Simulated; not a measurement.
# FeO: single-point calculation

The run: single-point calculation of FeO (Fm-3m, 4 atoms in the cell). Method and program: DFT with PBE, PAW plane waves, spin-polarised.

The structure is a generated one, with these elements put on the sites of a known structure type; it need not be a known phase. Figures and captions count atoms from 1; the log counts them from 0 in places.

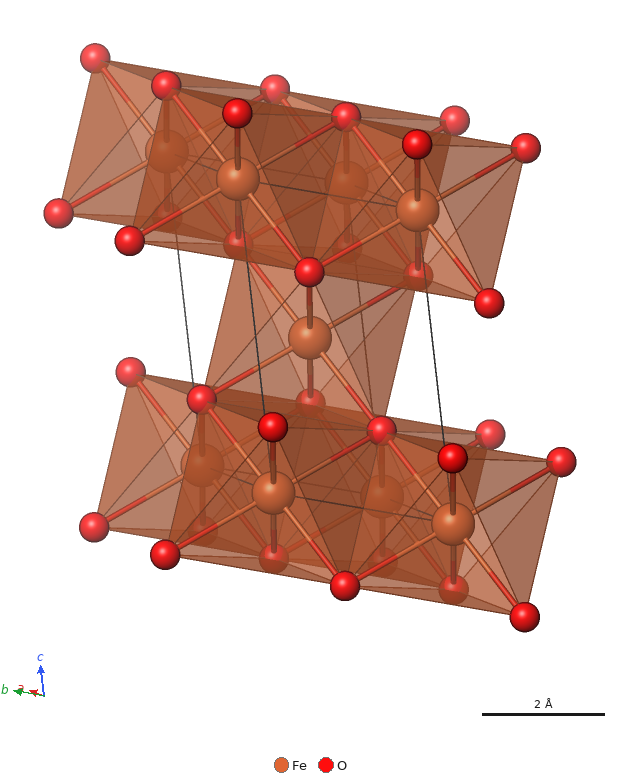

Figure 1. The structure (polyhedral view of the reduced cell, seen at an oblique angle; polyhedra are completed across the faces of the cell).

### Results in brief

| quantity | value |
| --- | --- |
| outcome | converged |
| space group (tolerance 0.01 Å) | Fm-3m (225) |
| electrons treated | 44 |
| free energy | −10094.2337 eV |
| Fermi energy | 14.993 eV |
| net moment of the cell | 8.00 μB |
| integrated absolute moment | 8.02 μB |
| pressure | 3.44 GPa |
| largest force (length of the vector) | under 0.001 eV/Å |
| hardware | 1 thread of an Arm (aarch64) CPU, shared host |
| wall time | 11 s |
| peak memory | 0.39 GiB |

### Notes

The electronic state found may not be the lowest one. Warnings of the run: another magnetic order may lie lower.

### Input
```yaml
crystal:
  lattice:
    - [4.2831928, 2.1415964, 2.1415964]
    - [2.1415964, 4.2831928, 2.1415964]
    - [2.1415964, 2.1415964, 4.2831928]
  atoms:
    - { symbol: Fe, position: [0.0, 0.0, 0.0], spin: 3.4 }
    - { symbol: Fe, position: [0.5, 0.5, 0.5], spin: 3.4 }
    - { symbol: O, position: [0.25, 0.25, 0.25], spin: 0.3 }
    - { symbol: O, position: [0.75, 0.75, 0.75], spin: 0.3 }
kpoints:
  mp_grid: { grid: [7, 7, 7], shift: [0, 0, 0] }
magnetization:
  spin_polarized: true
scf:
  occupations: { method: fermi_dirac, width: 0.0357 }
hamiltonian:
  pseudopotentials: { kind: paw }
  xc: pbe
basis:
  ecutwfc: 420
output:
  forces: true
  stress: true
  eigenvalues: true
  write_density: true
  write_potential: true
  elf: true
  volumetric_format: npy
```

Run as:
```bash
dft run input.yaml --threads 1 --pin off --max-ram 2560MiB --backend cpu --events-out ev --progress --plain --runs-dir out
```

### Output
```
basis.fft_grid_basis auto: the FFT boxes are laid along the combinations [[1, -1, 0], [0, 1, 0], [0, -1, 1]] of the cell's own vectors, 3.029, 5.246 and 3.029 Å long. The dense box has 24×36×24 points. Along the cell's own vectors, as sized, it would have 36×36×36, 2.25 times as many. Of the 24 symmetry operations that the crystal satisfies within crystal.symmetry.tolerance (time reversal apart; of a slab, those that keep its plane) the dense box along the cell's own vectors carries 24, and the one as laid loses 16 of those. basis.fft_grid_basis: typed keeps the cell's own vectors: state it where this run's energies or levels are differenced outside the engine with another run's, or held beside a run that keeps those vectors. Those combinations have planes normal to reciprocal vector 3, as the cell's own vectors have. Each planar average written beside output.write_density, output.write_potential has a row for each plane of the box: 24. The volumetric files lie along those combinations, not along the cell's own vectors: a cube or XSF file states them, and fields.json those of NumPy files.
Engine: dft, aarch64-unknown-linux-gnu
Pseudopotentials: kind: paw
Pseudopotential: Fe, paw, valence charge 16, recommended cutoff 420 eV (normal), Fe.paw
Pseudopotential: O, paw, valence charge 6, recommended cutoff 420 eV (normal), O.paw
Functional definition: PBE
  parameter kappa = 0.804
  parameter beta = 0.06672455060314922
  exchange = pbe_x(kappa = kappa, mu = beta*pi^2/3)
  correlation = pbe_c(beta = beta)
Crystal: 4 atoms, lattice volume = 39.289 Å³
Basis set: ecut = 420 eV, 779 PW (Γ), FFT grids on a1−a2, a2, −a2+a3, exchange–correlation on 48×72×48 points (8 copies of the dense FFT grid, shifted against one another)
Bands: 31, of which v1, the nominal top of the filled ones, is band 22 counted from 1 (21 counted from 0)
Symmetry: 24 space group operations
Space group: Fm-3m (ITA 225), of the structure as read, at distance tolerance 3.4e-5 Å
Magnetic group: BNS 225.116 (UNI 1618), of the structure as read, at distance tolerance 3.4e-5 Å
k-points: 44 of 343
Non-local potential: Fe, projectors of the file, l = 0: 3, l = 1: 2, l = 2: 3, l = 3: 1
Non-local potential: O, projectors of the file, l = 0: 2, l = 1: 2, l = 2: 1
PAW form: soft (Blöchl's): semilocal exchange-correlation on the pseudo side does not see the compensation charge
PAW one-centre angular grid: Fe, 590 points (default); XC on 64 Gauss nodes
PAW one-centre angular grid: O, 110 points (default); XC on 64 Gauss nodes
Initial density: superposition of atomic densities (chi_scale 0.1, normalization cell, long waves kept (reshape's long-wave potential 0.00 eV rms))
Starting moments: Σ|m| = 7.4 μB on 4 of 4 sites
Initial wavefunctions: pseudopotential atomic-orbital guess
Functional: x = pbe(κ = 0.804, μ = 0.2195149727645171), c = pbe(β = 0.06672455060314922)
SCF iter   1: F=—  HF=-10092.355538 eV  |F-HF|=—  |Δ(HF+E_count)|=         —  Δρ=1.09e-1 (↑1.09e-1 ↓8.20e-2)  dr2=1.17e1  dr2_m=2.20e-1  M=6.939 μB ∫|m|=6.939 μB  β_m=0.30  ethr=3.10e-3  ⟨swp⟩=5.1  Hψ=9572  notcnv=0
Mixer restart at iter 1: flushing history
preconditioner: auto → Kerker (q_TF=auto, 2.780 Å⁻¹)  [metal: Δε(μ)=0.007 eV  Ē_g=10.952 eV  σ=0.036 eV  W_gap=0.05  n_scr=16 (ndim 8)  ℏωp=31.3 eV  f_vac=0.000  D(μ)=5.06/eV (n_scr^D=66)]
spin=Collinear: Kerker preconditioning applied to the charge; magnetization (m = ρ↑ − ρ↓) channel mixes plain (no charge-response kernel on spin).
SCF iter   2: F=—  HF=-10091.740523 eV  |F-HF|=—  |Δ(HF+E_count)|=   6.15e-1  Δρ=5.74e-2 (↑5.74e-2 ↓3.41e-2)  dr2=2.17e0  dr2_m=3.01e-1  M=7.378 μB ∫|m|=7.380 μB  β_m=0.40  ethr=3.10e-3  ⟨swp⟩=3.2  Hψ=6217  notcnv=0  defer=177
SCF iter   3: F=—  HF=-10092.840211 eV  |F-HF|=—  |Δ(HF+E_count)|=    1.10e0  Δρ=3.68e-2 (↑3.68e-2 ↓3.31e-2)  dr2=1.73e-1  dr2_m=3.70e-1  M=7.933 μB ∫|m|=7.940 μB  β_m=0.70  ethr=3.10e-3  ⟨swp⟩=2.3  Hψ=4427  notcnv=0  defer=173
SCF iter   4: F=—  HF=-10094.030428 eV  |F-HF|=—  |Δ(HF+E_count)|=    1.19e0  Δρ=2.05e-2 (↑1.01e-2 ↓2.05e-2)  dr2=1.55e-1  dr2_m=4.33e-2  M=8.006 μB ∫|m|=8.023 μB  β_m=0.85  ethr=3.93e-4  ⟨swp⟩=2.4  Hψ=5289  notcnv=0  defer=201
SCF iter   5: F=—  HF=-10094.224830 eV  |F-HF|=—  |Δ(HF+E_count)|=   1.94e-1  Δρ=7.91e-3 (↑5.75e-3 ↓7.91e-3)  dr2=3.23e-2  dr2_m=1.06e-2  M=8.002 μB ∫|m|=8.024 μB  β_m=0.92  ethr=3.53e-4  ⟨swp⟩=2.2  Hψ=4539  notcnv=0  defer=201
SCF iter   6: F=—  HF=-10094.233111 eV  |F-HF|=—  |Δ(HF+E_count)|=   8.28e-3  Δρ=3.16e-3 (↑3.16e-3 ↓2.03e-3)  dr2=2.93e-3  dr2_m=1.25e-3  M=8.000 μB ∫|m|=8.024 μB  β_m=0.96  ethr=7.34e-5  ⟨swp⟩=2.2  Hψ=5250  notcnv=0  defer=213
SCF iter   7: F=—  HF=-10094.233632 eV  |F-HF|=—  |Δ(HF+E_count)|=   5.21e-4  Δρ=6.08e-4 (↑5.74e-4 ↓6.08e-4)  dr2=1.05e-4  dr2_m=8.80e-5  M=8.000 μB ∫|m|=8.024 μB  β_m=0.98  ethr=6.66e-6  ⟨swp⟩=2.5  Hψ=4597  notcnv=0  defer=213
SCF iter   8: F=—  HF=-10094.233710 eV  |F-HF|=—  |Δ(HF+E_count)|=   7.83e-5  Δρ=1.69e-4 (↑1.67e-4 ↓1.69e-4)  dr2=5.53e-6  dr2_m=8.65e-6  M=8.000 μB ∫|m|=8.025 μB  β_m=0.99  ethr=2.39e-7  ⟨swp⟩=2.0  Hψ=3888  notcnv=0  defer=213
SCF iter   9: F=—  HF=-10094.233710 eV  |F-HF|=—  |Δ(HF+E_count)|=   3.39e-8  Δρ=6.08e-5 (↑6.08e-5 ↓3.60e-5)  dr2=1.11e-6  dr2_m=5.88e-7  M=8.000 μB ∫|m|=8.024 μB  β_m=1.00  ethr=1.26e-8  ⟨swp⟩=2.0  Hψ=3585  notcnv=0  defer=213
SCF iter  10: F=—  HF=-10094.233710 eV  |F-HF|=—  |Δ(HF+E_count)|=   1.89e-8  Δρ=5.92e-6 (↑5.92e-6 ↓5.25e-6)  dr2=3.91e-8  dr2_m=1.59e-9  M=8.000 μB ∫|m|=8.024 μB  β_m=1.00  ethr=2.52e-9  ⟨swp⟩=2.5  Hψ=3513  notcnv=0  defer=213
SCF iter  11: F=-10094.233710 eV  HF=-10094.233710 eV  |F-HF|=7.42e-10  |Δ(HF+E_count)|=   6.82e-9  Δρ=1.68e-6 (↑7.36e-7 ↓1.68e-6)  dr2=1.08e-9  dr2_m=3.40e-10  M=8.000 μB ∫|m|=8.024 μB  ethr=8.88e-11  ⟨swp⟩=9.8  Hψ=16271  notcnv=0
SCF 1 converged in 11 iterations: F = -10094.233710 eV  dr2 = 1.08e-9
  greatest PAW one-centre occupation: 1.005 electrons in one spin orbital (limit 2), on the Fe atom at site 1 (counted from 0), in its partial waves of l = 1
```

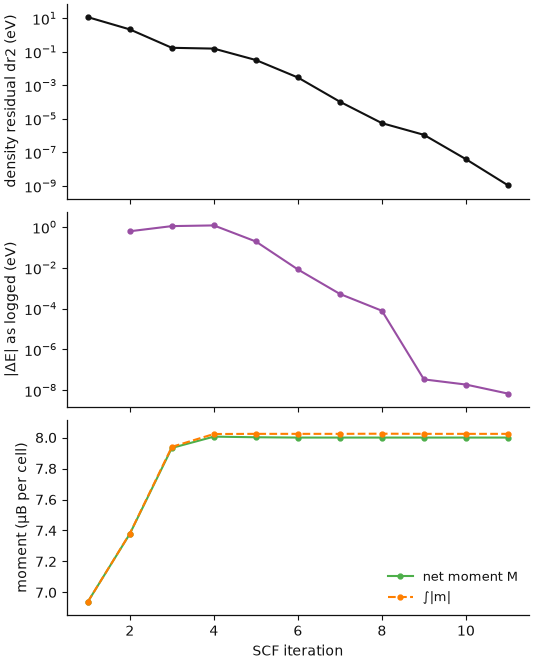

Figure 2. Convergence of the self-consistent field: density residual dr2, size of the energy change and magnetic moment against the SCF iteration. The residual falls at every step. The net moment goes from 6.9 to 8.0 μB per cell.

```
WARN: an SCF from ferrimagnetic starting moments (-3.64, 3.64, 0.30, 0.30 Bohr magnetons, atom by atom) was not made, by what the run has read of turns of its moments that order reads lower: the deck asks for what bars it, or types moments that do (magnetization.spin_polarized, in the input reference, names some of the keys), or the run goes by scf.lower_state_search: light, the default, which as a rule tries one only behind a close that has lost an order of both signs, or on which an open d or half-filled 4f shell of a PAW file has lost a moment that was set nearer to Hund's than to what is left; or, under a Hubbard U, one that names an f shell that the input leaves bare beside given moments, or a larger moment for a shell of low spin that is given one. standard, with a start from the atoms, tries one behind each close (in a relaxation, ahead of its steps or at their end). To set out from that order, type those moments (crystal.atoms[].spin; where shells were raised to Hund's moment, beside crystal.symmetry.detect: false) under scf.lower_state_search: light. The bands of the close that named these starting moments, or of the one ahead of a search that led to it (under cold or Methfessel-Paxton smearing those of the Gaussian ahead of it) read a cost of -196.28 meV for the turn to them, carried on from a small turn (-196.28 by the pairs of d shells alone)
SCF converged after 11 iterations
Magnetization: 8.0002 μB (26.0001 up, 17.9999 down)
Absolute magnetization: 8.0245 μB (∫|ρ↑−ρ↓|, with the PAW one-centre terms)
Spin contamination: 0.0219 ħ² per cell (⟨S²⟩ above its minimum at these occupations)
Per-site moments (μB) at R_I (Å): [(3.441193479229318, 0.8834085150000001), (3.441193479229318, 0.8834085150000001), (0.3245938091942455, 0.8834085150000001), (0.3245938091942455, 0.8834085150000001)]
Free energy (F): -10094.233710 eV
Harris-Foulkes:  -10094.233710 eV  (|F-HF|=7.42e-10)
Internal energy: -10094.222099 eV  (E = F + TS)
E sigma→0 (E₀):  -10094.227904 eV
Entropy (-TS):   -0.011611 eV (-2.903 meV/atom)
Fermi energy:    14.993452 eV
--- Per-component energies (eV) ---
  E_band       = -518.880925
  E_kinetic    = 1031.889025
  E_local      = -5147.109484  (includes V_loc(G=0)·N_el)
  E_nonlocal   = 558.913194
  E_hartree    = 2101.623918
  E_xc         = -376.344482
  E_vxc        = -482.669230  (∫ρ·V_xc dr)
  E_paw        = -3058.958448  (= ΣΔE_a)
  E_vpaw       = -683.157042  (= ΣTr[D̂ρ^β])
  E_aug_tail   = 0.006379  (compensation charges beyond the density's cutoff)
  E_ewald      = -5204.242201
  E_smearing   = -0.011611  (= −TS)
  E_closure    = -0.000000  (closes the sum)
  Σ components = -10094.233710   (vs F -10094.233710, Δ=0.00e0)
--- Forces (eV/Å), atoms counted from 1 ---
  atom   1  Fe     0.00000000     0.00000000     0.00000000
  atom   2  Fe     0.00000000     0.00000000     0.00000000
  atom   3  O      0.00000000     0.00000000    -0.00000000
  atom   4  O      0.00000000     0.00000000     0.00000000
  max |Σ_I F_I| component: 3.51e-28 eV/Å
--- Stress (GPa, compression-positive) ---
        3.436459      -0.065070      -0.065070
       -0.065070       3.436459      -0.065070
       -0.065070      -0.065070       3.436459
  P = ⅓ Tr σ = 3.4365 GPa (34.365 kbar)
--- Band table (eV; the first three rows and the last of 88) ---
  k-point 0 ↑: bands = ["-74.9007", "-74.8947", "-40.9889", "-40.9406", "-40.9406", "-40.9331", "-40.9331", "-40.9312", "-5.9627", "-4.7286", "6.0305", "8.2071", "8.2071", "11.0466", "11.0469", "11.0469", "11.0974", "11.0974", "11.0988", "11.3123", "11.3123", "11.9474", "11.9474", "12.5167", "14.7016", "14.7016", "15.1038", "19.0435", "23.5661", "27.5968", "27.5968"]
  k-point 1 ↑: bands = ["-74.8997", "-74.8943", "-40.9848", "-40.9483", "-40.9423", "-40.9418", "-40.9355", "-40.9329", "-5.7752", "-4.7165", "6.3684", "8.1899", "8.2899", "9.2742", "10.1072", "10.1747", "11.0943", "11.3430", "11.7092", "11.8528", "11.9327", "12.0801", "12.4425", "12.5951", "13.8896", "14.5218", "16.3431", "20.1607", "23.3744", "26.1402", "28.0691"]
  k-point 2 ↑: bands = ["-74.8971", "-74.8934", "-40.9741", "-40.9655", "-40.9613", "-40.9458", "-40.9411", "-40.9382", "-5.3242", "-4.6824", "7.1031", "7.6891", "8.0000", "8.4755", "9.1806", "9.4322", "11.1045", "11.6786", "11.6956", "11.9539", "12.1382", "12.4082", "12.7683", "12.7981", "13.4443", "14.1016", "18.5436", "22.1547", "22.9915", "24.1454", "25.9481"]
  k-point 43 ↓: bands = ["-70.7333", "-70.7329", "-36.8990", "-36.8942", "-36.8739", "-36.8689", "-36.8677", "-36.8634", "-4.7805", "-4.6879", "8.3920", "8.6088", "10.1478", "10.1961", "10.3617", "10.5926", "14.0543", "14.7445", "14.8872", "15.1964", "15.2339", "15.3290", "15.9070", "15.9916", "16.4911", "17.3911", "19.5188", "19.5778", "26.3016", "26.8540", "28.2656"]
```

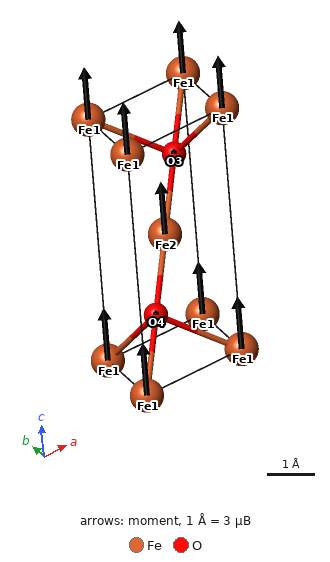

Figure 3. Magnetic moments of the sites as black arrows (ball-and-stick view of the reduced cell, seen slightly off an axis; atoms are numbered from 1 in the order of the input); small moments hardly show. The run is collinear, so the axis drawn is arbitrary. Site moments: Fe1, Fe2 (3.44 μB); O3, O4 (0.32 μB). They are counted near the atoms and needn't add up to the moment of the cell.

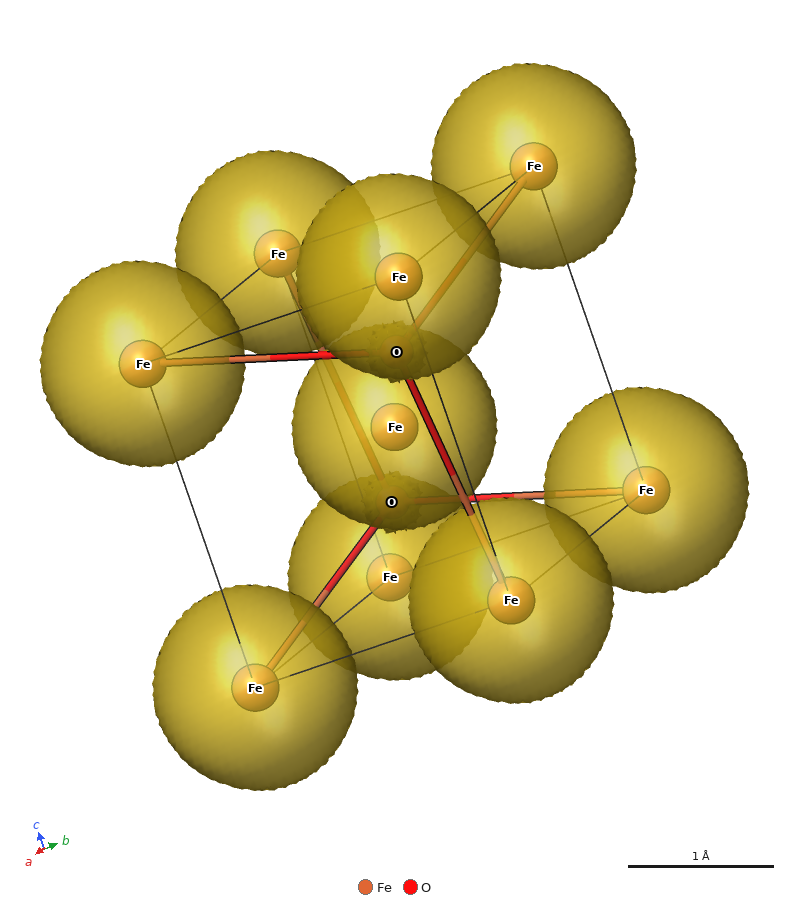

Figure 4. Isosurfaces of the magnetisation density (up minus down) at +0.5 (yellow) and −0.5 e/Å³ (cyan), seen slightly off an axis. Sticks mark near contacts. The outline is the calculation cell. The cell of the calculation (4 atoms) carries 8.0 μB net. Only one sign reaches the isovalue. Core electrons are frozen (PAW), so the fields are smoothed inside the atomic spheres.

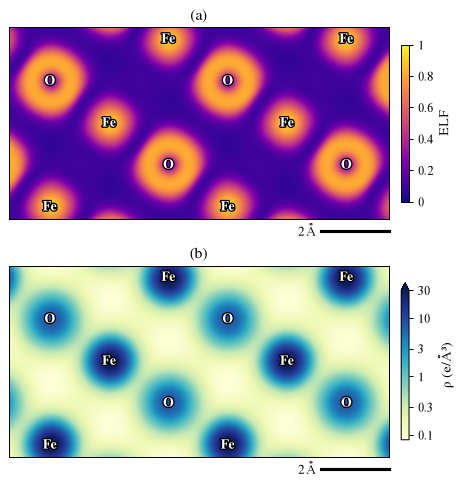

Figure 5. (a) electron localisation function; (b) valence pseudo-density on the (011̄) plane of the calculation cell. Atoms in the plane: Fe and O. Fe–O (2.14 Å): ρ is about 0.42 e/Å³ halfway; the ELF is about 0.15 at the midpoint (a polar contact without a shared pair, in a metal). Away from the nuclei the density in this plane falls to 0.08 e/Å³ at its lowest. The strong features right at Fe lie inside the PAW spheres (semicore, d or f shells) and say nothing about bonding.
